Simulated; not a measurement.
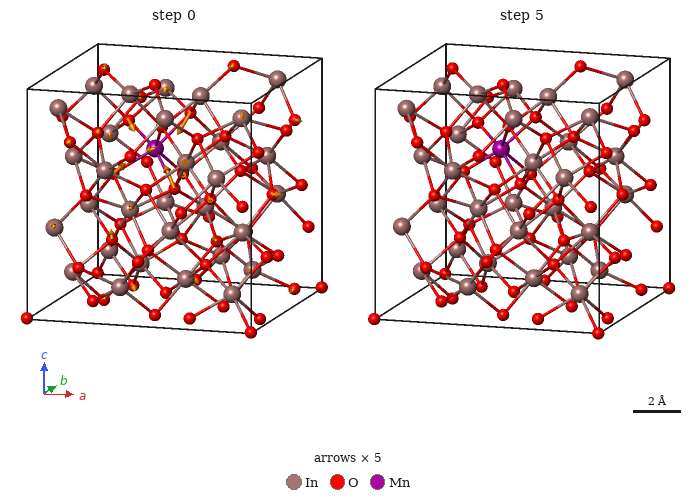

The structure of a defect cell of composition In$_{31}$O$_{48}$Mn before (left) and after (right) a relaxation, at one scale. The orange arrows give the displacements, 5 times their true length.

Style: ball-and-stick. Shown: the cell of the calculation (origin shifted), slightly off an axis.

All numbers below come from an electronic-structure code, DFT, PBEsol, PAW, plane waves. Set-up: plane-wave cutoff 420 eV; k-point mesh 1 × 1 × 1; mesh shifted by (0.25, 0.25, 0.25); collinear spin; atoms relaxed in a fixed cell; force threshold 0.03 eV/Å; at most 80 steps.

**Summarise the run.**

Over 5 geometry steps the energy falls by 1.311 eV per cell of the calculation. The largest force component goes from 1.4 to 0.0086 eV/Å. An O atom moves most: 0.25 Å along [−2 2 3]. Largest moves by element: O 0.25 Å, Mn 0.09 Å, In 0.07 Å. The cell stays as it was. Near-neighbour distances that change, for instance: Mn–O 2.148 → 1.917 Å, Mn–O 2.275 → 2.058 Å, Mn–O 2.101 → 1.916 Å, Mn–O 2.226 → 2.071 Å. Bond angles that change, for instance: In–O–Mn 97.7° → 105.0°, In–O–Mn 99.7° → 106.8°, O–In–O 78.7° → 71.7°. The run took 10 s on 1 × NVIDIA GB200 with 8 threads of Arm Neoverse-V2, peak memory 2.1 GiB.
